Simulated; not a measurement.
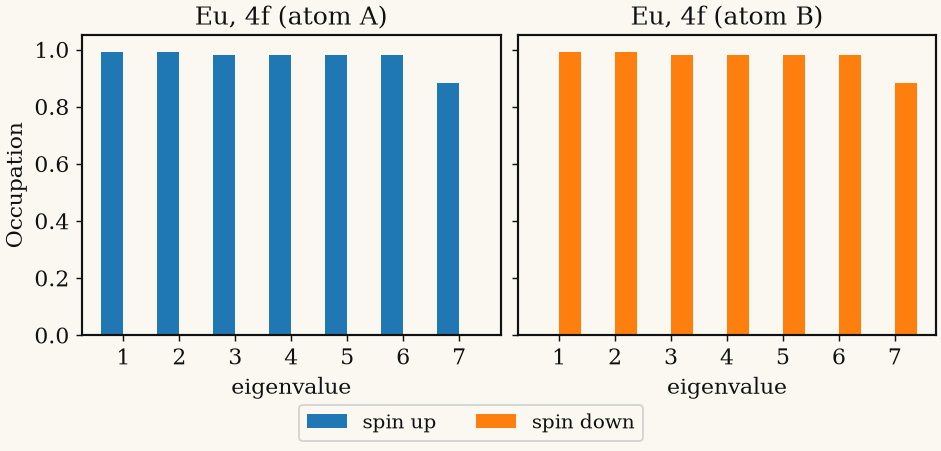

Eigenvalues of the local occupation matrix of the f shell, one panel for each unlike atom (Löwdin-orthogonalised atomic projectors).

System: EuOs, space group Pm-3m (No. 221), 4 atoms in the cell, CsCl type; a = 3.52 Å, b = 4.98 Å, c = 7.04 Å, α = 45.00°, β = 90.00°, γ = 90.00°.

DFT PBE+U, scalar-relativistic, plane waves, PAW, Ueff = 6 eV on Eu f, spin-polarised, 4×4×4 k mesh, 420 eV cutoff.

Question: What configuration do these occupations show?

Answer: Counting eigenvalues over 0.6 as filled, Eu (atom A) has 7 filled f states (f⁷), 7 up and 0 down; the eigenvalues sum to 6.8; Eu (atom B) has 7 filled f states (f⁷), 0 up and 7 down; the eigenvalues sum to 6.8.

The run may have settled in a state above the lowest, so this need not be the ground state. The structure was built from a prototype or by substitution, so it need not be a known phase. The k mesh is coarse for this system. Spin-orbit coupling is left out, which matters for Os and Eu.

Time and hardware: the PBE+U single point behind this (4 atoms in its input) took 57 s of wall time on 2 threads of Arm Neoverse V2, with a peak memory of 0.5 GiB. The host was shared, so the time is rough. The program was a development build.
